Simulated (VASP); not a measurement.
# GW-BSE spectrum of SiC (Moissanite 3C)

Wanted: the lowest vertical excitons of SiC (Moissanite 3C) and its absorption. The cell is of the zinc-blende type, one of the forms listed for this formula. The start is a cell from a database of measured crystal structures.

Main program and level: VASP 6.6.1; LDA; plane waves and PAW (Si_GW, C_GW), in the first sound run; inputs show where later runs differ.

**1. The structure**

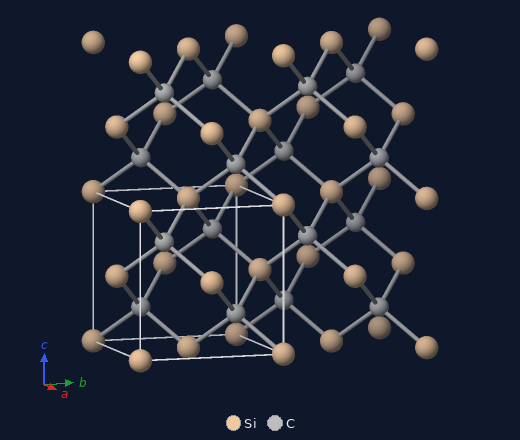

The cell as given, slightly off an axis (silicon light orange, carbon light grey). 1×2×2 cells are drawn. This picture shows the conventional cell, with its axes. Bonds to atoms that aren't drawn are left out. Some periodic images of atoms are drawn too.

Coordinates:

```cif
data_structure
_symmetry_space_group_name_H-M 'F-43m'
_symmetry_Int_Tables_number 216
_cell_length_a 4.3580
_cell_length_b 4.3580
_cell_length_c 4.3580
_cell_angle_alpha 90.000
_cell_angle_beta 90.000
_cell_angle_gamma 90.000
_cell_volume 82.77
loop_
_atom_site_label
_atom_site_type_symbol
_atom_site_symmetry_multiplicity
_atom_site_Wyckoff_symbol
_atom_site_fract_x
_atom_site_fract_y
_atom_site_fract_z
_atom_site_occupancy
Si1 Si 4 a 0.00000 0.00000 0.00000 1
C1 C 4 c 0.25000 0.25000 0.25000 1
```

**2. Ground state**

The orbitals come from a self-consistent LDA run with a tight EDIFF and a narrow smearing. KPOINTS_OPT adds the bands along a path, which shows whether the mesh holds the band edges.

Input file INCAR:

```
SYSTEM = SiC
PREC = Accurate
ENCUT = 440
EDIFF = 1E-08
NELM = 100
ISMEAR = 0
SIGMA = 0.01
LREAL = .FALSE.
ALGO = Normal
GGA = CA
NBANDS = 10
LORBIT = 11
LWAVE = .TRUE.
LCHARG = .FALSE.
KPAR = 8
```

Input file POSCAR:

```
SiC
1.0
    0.0000000000      2.1790000000      2.1790000000
    2.1790000000      0.0000000000      2.1790000000
    2.1790000000      2.1790000000      0.0000000000
Si C
1 1
Direct
    0.0000000000      0.0000000000      0.0000000000
    0.7500000000      0.7500000000      0.7500000000
```

Input file KPOINTS:

```
Automatic mesh
0
Gamma
10 10 10
0 0 0
```

Input file KPOINTS_OPT:

```
Line mode
12
Line-mode
Reciprocal
  0.00000000   0.00000000   0.00000000 GAMMA
  0.50000000   0.00000000   0.50000000 X

  0.50000000   0.00000000   0.50000000 X
  0.50000000   0.25000000   0.75000000 W

  0.50000000   0.25000000   0.75000000 W
  0.37500000   0.37500000   0.75000000 K

  0.37500000   0.37500000   0.75000000 K
  0.00000000   0.00000000   0.00000000 GAMMA

  0.00000000   0.00000000   0.00000000 GAMMA
  0.50000000   0.50000000   0.50000000 L

  0.50000000   0.50000000   0.50000000 L
  0.62500000   0.25000000   0.62500000 U

  0.62500000   0.25000000   0.62500000 U
  0.50000000   0.25000000   0.75000000 W

  0.50000000   0.25000000   0.75000000 W
  0.50000000   0.50000000   0.50000000 L

  0.50000000   0.50000000   0.50000000 L
  0.37500000   0.37500000   0.75000000 K

  0.62500000   0.25000000   0.62500000 U
  0.50000000   0.00000000   0.50000000 X
```

The projector-augmented-wave data sets are Si_GW and C_GW (LDA family, release 64).

Launch:

```bash
$ mpirun -np 8 vasp_std
```

The log of the run:

```text
[banner, memory and clock lines left out]
running    8 mpi-ranks, on    1 nodes
 distrk:  each k-point on    1 cores,    8 groups
 distr:  one band on    1 cores,    1 groups

 POSCAR found type information on POSCAR SiC
 POSCAR found :  2 types and       2 ions
|                                                                             |
|           W    W    AA    RRRRR   N    N  II  N    N   GGGG   !!!           |
|           W    W   A  A   R    R  NN   N  II  NN   N  G    G  !!!           |
|           W    W  A    A  R    R  N N  N  II  N N  N  G       !!!           |
|           W WW W  AAAAAA  RRRRR   N  N N  II  N  N N  G  GGG   !            |
|           WW  WW  A    A  R   R   N   NN  II  N   NN  G    G                |
|           W    W  A    A  R    R  N    N  II  N    N   GGGG   !!!           |
|                                                                             |
|     For optimal performance we recommend to set                             |
|       NCORE = 2 up to number-of-cores-per-socket                            |
|     NCORE specifies how many cores store one orbital (NPAR=cpu/NCORE).      |
|     This setting can greatly improve the performance of VASP for DFT.       |
|     The default, NCORE=1 might be grossly inefficient on modern             |
|     multi-core architectures or massively parallel machines. Do your        |
|     Unfortunately you need to use the default for GW and RPA                |
|     calculations (for HF NCORE is supported but not extensively tested      |
|     yet).                                                                   |
|                                                                             |

 LDA part: xc-table for (Slater(with rela. corr.)+CA(PZ))
 , standard interpolation
 POSCAR, INCAR and KPOINTS ok, starting setup
 FFT: planning ... GRIDC
 FFT: planning ... GRID_SOFT
 FFT: planning ... GRID
 WAVECAR not read
 entering main loop
       N       E                     dE             d eps       ncg     rms          rms(c)
DAV:   1     0.242037241112E+01    0.24204E+01   -0.43820E+03  1106   0.767E+02
DAV:   2    -0.181691556942E+02   -0.20590E+02   -0.19262E+02  1316   0.134E+02
DAV:   3    -0.186893837134E+02   -0.52023E+00   -0.51881E+00  1216   0.175E+01
DAV:   4    -0.186971942919E+02   -0.78106E-02   -0.78066E-02  1224   0.248E+00
DAV:   5    -0.186973832620E+02   -0.18897E-03   -0.18896E-03  1236   0.324E-01    0.717E+00
DAV:   6    -0.167417613772E+02    0.19556E+01   -0.75973E+00  1354   0.169E+01    0.208E+00
DAV:   7    -0.166613598293E+02    0.80402E-01   -0.28490E-01  1176   0.337E+00    0.113E+00
DAV:   8    -0.166384827608E+02    0.22877E-01   -0.31424E-02  1288   0.152E+00    0.918E-02
DAV:   9    -0.166383077310E+02    0.17503E-03   -0.15010E-03  1248   0.269E-01    0.391E-02
DAV:  10    -0.166383161219E+02   -0.83909E-05   -0.11626E-04  1346   0.757E-02    0.828E-03
DAV:  11    -0.166383155128E+02    0.60912E-06   -0.57026E-06  1254   0.188E-02    0.188E-03
DAV:  12    -0.166383154367E+02    0.76043E-07   -0.46821E-07  1290   0.446E-03    0.275E-04
DAV:  13    -0.166383154425E+02   -0.57893E-08   -0.51739E-09   766   0.875E-04
   1 F= -.16638315E+02 E0= -.16638315E+02  d E =-.338550E-56
 Start KPOINTS_OPT (optional k-point list driver)
k-point batch [1-47\120]
       N       E                     dE             ncg
DAV:   1     0.155934927857E+04   -0.11191E+05     1090
DAV:   2     0.720487976908E+03   -0.83886E+03     1400
DAV:   3     0.701998577995E+03   -0.18489E+02     1180
DAV:   4     0.701659730873E+03   -0.33885E+00     1268
DAV:   5     0.701647569347E+03   -0.12162E-01     1270
DAV:   6     0.701647136794E+03   -0.43255E-03     1390
DAV:   7     0.701647132970E+03   -0.38240E-05     1262
DAV:   8     0.701647132926E+03   -0.43906E-07     1202
DAV:   9     0.701647132925E+03   -0.11286E-08      884
[...]
k-point batch [95-120\120]
       N       E                     dE             ncg
DAV:   1     0.802100573098E+04   -0.80627E+04      676
DAV:   2     0.760821296736E+04   -0.41279E+03      742
DAV:   3     0.760049034042E+04   -0.77226E+01      674
DAV:   4     0.760034545462E+04   -0.14489E+00      732
DAV:   5     0.760034335243E+04   -0.21022E-02      720
DAV:   6     0.760034330953E+04   -0.42895E-04      782
DAV:   7     0.760034330913E+04   -0.40800E-06      690
DAV:   8     0.760034330912E+04   -0.67248E-08      722
 writing wavefunctions
```

The job ended after 4.4 s (8 MPI ranks of Intel Xeon Platinum 8259CL at 2.50GHz (Skylake/Cascade Lake), shared host; peak memory 1.1 GiB; 30 s of CPU time).

Lines that name or quote the potential files are left out of all logs, and their timing lines are given in words.

Parts of OUTCAR (step 2):

```text
ion  position               nearest neighbor table
   1  0.000  0.000  0.000-   2 1.89   2 1.89   2 1.89   2 1.89
   2  0.750  0.750  0.750-   1 1.89   1 1.89   1 1.89   1 1.89

  LATTYP: Found a face centered cubic cell.
 ALAT       =     4.3580000000

 Subroutine GETGRP returns: Found 24 space group operations
 (whereof 24 operations were pure point group operations)

The static configuration has the point symmetry T_d .

 Found     47 irreducible k-points:

   k-points           NKPTS =     47   k-points in BZ     NKDIM =     47   number of bands    NBANDS=     10

   dimension x,y,z NGX =    24 NGY =   24 NGZ =   24
   dimension x,y,z NGXF=    48 NGYF=   48 NGZF=   48

   ENCUT  =  440.0 eV  32.34 Ry    5.69 a.u.   5.27  5.27  5.27*2*pi/ulx,y,z

   NELECT =       8.0000    total number of electrons

 k-points in reciprocal lattice and weights: Automatic mesh
   0.00000000  0.00000000  0.00000000       0.001
   0.10000000  0.00000000  0.00000000       0.008
   0.20000000  0.00000000  0.00000000       0.008
   0.30000000  0.00000000  0.00000000       0.008
   0.40000000  0.00000000  0.00000000       0.008
   0.50000000  0.00000000  0.00000000       0.004
   0.10000000  0.10000000  0.00000000       0.006
   0.20000000  0.10000000  0.00000000       0.024
   0.30000000  0.10000000  0.00000000       0.024
[...]
-0.30000000  0.40000000  0.20000000       0.024
  -0.30000000  0.50000000  0.20000000       0.012

 average (electrostatic) potential at core
       1 -65.7576       2 -49.3821

 E-fermi :   7.8511

 k-point     1 :       0.0000    0.0000    0.0000
  band No.  band energies     occupation
      1      -7.5828      2.00000
      2       7.7420      2.00000
      3       7.7420      2.00000
      4       7.7420      2.00000
      5      14.0265      0.00000
      6      14.9293      0.00000
      7      14.9293      0.00000
      8      14.9293      0.00000
      9      22.1915      0.00000
    ...

 k-point     2 :       0.1000    0.0000    0.0000
  band No.  band energies     occupation
      1      -7.3869      2.00000
      2       6.7400      2.00000
      3       7.6056      2.00000
      4       7.6056      2.00000
      5      14.2349      0.00000
      6      15.1716      0.00000
      7      15.1716      0.00000
      8      15.2312      0.00000
      9      21.2336      0.00000
    ...

 k-point     3 :       0.2000    0.0000    0.0000
  band No.  band energies     occupation
      1      -6.8071      2.00000
      2       4.6276      2.00000
      3       7.2965      2.00000
      4       7.2965      2.00000
      5      13.8965      0.00000
      6      15.5320      0.00000
      7      15.5320      0.00000
      8      16.4363      0.00000
      9      20.5616      0.00000
    ...

  Total       -0.6844517     -0.6844517     -0.6844517     -0.0000000      0.0000000      0.0000000
  in kB      -52.9970529    -52.9970529    -52.9970529     -0.0000000      0.0000000      0.0000000
  external PRESSURE =     -52.9970529 kB  Pullay stress =       0.0000000 kB

  energy-cutoff  :      440.00
  volume of cell :       20.69
      direct lattice vectors                 reciprocal lattice vectors
     0.000000000  2.179000000  2.179000000    -0.229463056  0.229463056  0.229463056
     2.179000000  0.000000000  2.179000000     0.229463056 -0.229463056  0.229463056
     2.179000000  2.179000000  0.000000000     0.229463056  0.229463056 -0.229463056

 POSITION                                       TOTAL-FORCE (eV/Angst)
 -----------------------------------------------------------------------------------
      0.00000      0.00000      0.00000        -0.000000     -0.000000     -0.000000
      3.26850      3.26850      3.26850         0.000000      0.000000      0.000000
 -----------------------------------------------------------------------------------
    total drift:                                0.000000      0.000000     -0.000000

  FREE ENERGIE OF THE ION-ELECTRON SYSTEM (eV)
  ---------------------------------------------------
  free  energy   TOTEN  =       -16.6383154425 eV

  energy  without entropy=      -16.6383154425  energy(sigma->0) =      -16.63831544

 total charge
# of ion       s       p       d       tot
------------------------------------------
    1        0.693   0.957   0.208   1.858
    2        0.804   1.681   0.000   2.485
--------------------------------------------------
tot          1.497   2.638   0.208   4.343

[... 3 further parts left out ...]
```

Numbers from this step:

```
free energy (TOTEN)               : -16.64 eV
Fermi energy                      : 7.851 eV
pressure                          : -5.300 GPa
least gap on mesh and path        : 1.303 eV
least direct gap on mesh and path : 4.504 eV
```

The highest empty bands on the path are converged less tightly, to about 0.1 eV. Electronic bands along the path, in eV, zero at the valence-band top; v1 is the highest filled band, c1 the lowest empty one:

```
    point     v3     v2     v1    c1    c2     c3     c4
        Γ   0.00   0.00   0.00  6.28  7.19   7.19   7.19
        X  -7.82  -3.20  -3.20  1.30  4.18  13.82  13.82
        W  -7.04  -5.03  -4.72  5.13  9.33   9.36   9.61
        K  -7.29  -5.58  -2.61  3.03  7.64  11.70  12.30
        Γ   0.00   0.00   0.00  6.28  7.19   7.19   7.19
        L  -8.56  -1.06  -1.06  5.38  7.13   7.13   9.92
        U  -7.29  -5.58  -2.61  3.03  7.64  11.70  12.30
        W  -7.04  -5.03  -4.72  5.13  9.33   9.36   9.61
        L  -8.56  -1.06  -1.06  5.38  7.13   7.13   9.92
        K  -7.29  -5.58  -2.61  3.03  7.64  11.70  12.30
jump to U  -7.29  -5.58  -2.61  3.03  7.64  11.70  12.30
        X  -7.82  -3.20  -3.20  1.30  4.18  13.82  13.82
```

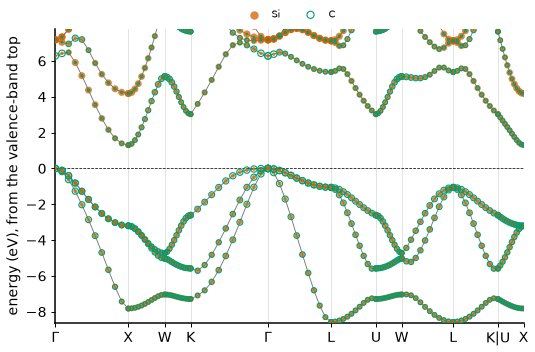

Electronic bands along the path; dots are coloured as in the legend, and their area grows with the weight.

The cell has a gap of 1.30 eV on mesh and path and a pressure of -5.3 GPa, which holds the misfit of the given cell and coordinates with this functional, and any error of cutoff, mesh and data sets.

**3. Empty bands**

ALGO = Exact makes the empty bands from the converged ground state in one step. LOPTICS writes the k-derivatives of the orbitals (WAVEDER), which give the long-wavelength limit of the screening.

Input file INCAR:

```
SYSTEM = SiC
PREC = Accurate
ENCUT = 440
ISMEAR = 0
SIGMA = 0.01
LREAL = .FALSE.
GGA = CA
NBANDS = 48
ALGO = Exact
NELM = 1
LWAVE = .TRUE.
LCHARG = .FALSE.
LOPTICS = .TRUE.
NEDOS = 1000
CSHIFT = 0.1
```

POSCAR is that of step 2.

KPOINTS is that of step 2.

Launch:

```bash
$ mpirun -np 8 vasp_std
```

The log of the run:

```text
[banner, memory and clock lines left out]
running    8 mpi-ranks, on    1 nodes
 distrk:  each k-point on    8 cores,    1 groups
 distr:  one band on    1 cores,    8 groups

 POSCAR found type information on POSCAR SiC
 POSCAR found :  2 types and       2 ions
 [... a notice as in an earlier step ...]

 LDA part: xc-table for (Slater(with rela. corr.)+CA(PZ))
 , standard interpolation
 found WAVECAR, reading the header
  number of bands has changed, file:    10 present:    48
  trying to continue reading WAVECAR, but it might fail
 POSCAR, INCAR and KPOINTS ok, starting setup
 FFT: planning ... GRIDC
 FFT: planning ... GRID_SOFT
 FFT: planning ... GRID
 reading WAVECAR
 random initialization beyond band           10
 the WAVECAR file was read successfully
 initial charge from wavefunction
 entering main loop
       N       E                     dE             d eps       ncg     rms          rms(c)
DIA:   1    -0.166383154441E+02   -0.16638E+02    0.00000E+00     0   0.000E+00
   1 F= -.16638315E+02 E0= -.16638315E+02  d E =-.581010E-29
 writing wavefunctions
 optical routines
 imaginary and real dielectric function
 recalculating local potential from charge density
 direction            1
 direction            2
 direction            3
```

Wall time 5.2 s (8 MPI ranks); peak memory 1 GiB; 38 s of CPU time.

OUTCAR, selected parts (step 3):

```text
The static configuration has the point symmetry T_d .

 Found     47 irreducible k-points:

   k-points           NKPTS =     47   k-points in BZ     NKDIM =     47   number of bands    NBANDS=     48

   NELECT =       8.0000    total number of electrons

 E-fermi :   7.8171

 k-point     2 :       0.1000    0.0000    0.0000
  band No.  band energies     occupation
      1      -7.3869      2.00000
      2       6.7400      2.00000
      3       7.6056      2.00000
      4       7.6056      2.00000
      5      14.2349      0.00000
      6      15.1715      0.00000
      7      15.1715      0.00000
      8      15.2312      0.00000
      9      21.2336      0.00000
    ...

 k-point     3 :       0.2000    0.0000    0.0000
  band No.  band energies     occupation
      1      -6.8071      2.00000
      2       4.6276      2.00000
      3       7.2966      2.00000
      4       7.2966      2.00000
      5      13.8965      0.00000
      6      15.5320      0.00000
      7      15.5320      0.00000
      8      16.4363      0.00000
      9      20.5616      0.00000
    ...

  Total       -0.6844398     -0.6844398     -0.6844398     -0.0000000      0.0000000     -0.0000000
  in kB      -52.9961321    -52.9961321    -52.9961321     -0.0000000      0.0000000     -0.0000000
  external PRESSURE =     -52.9961321 kB  Pullay stress =       0.0000000 kB

  FREE ENERGIE OF THE ION-ELECTRON SYSTEM (eV)
  ---------------------------------------------------
  free  energy   TOTEN  =       -16.6383154441 eV

  energy  without entropy=      -16.6383154441  energy(sigma->0) =      -16.63831544

 plasma frequency squared (from intraband transitions) (eV^2)
  --------------------------------------------------------------------------------------
       0.000      -0.000      -0.000
      -0.000       0.000       0.000
      -0.000       0.000       0.000

[... 10 parts as in an earlier step ...]

[... 3 further parts left out ...]
```

WAVECAR now holds 48 bands for 8 electrons. Its independent-particle dielectric tensor has xx, yy, zz = 7.3, 7.3, 7.3 on this mesh, which isn't tested for convergence in mesh or bands and lacks local fields.

(Part 1 of 4 ends here.)

[Lines on the potential files, build, host, timing and source positions are cut from VASP's logs without a mark.]

[Logs are printed without paths, hosts, clocks, repeated set-up lines and the standing remarks that a program may print on its own settings, such as how far it seeks lower states.]

[Hosts, paths, dates, database ids (printed as entryN), source tags and the programs' standing remarks are cut or masked in the printed files.]

[Pressures printed for these runs are not shown converged in the cutoff: they can be off by several GPa and have the wrong sign.]

[In band tables of VASP the shares of atoms and orbitals are scaled to a sum of 1 inside the atoms' spheres.]
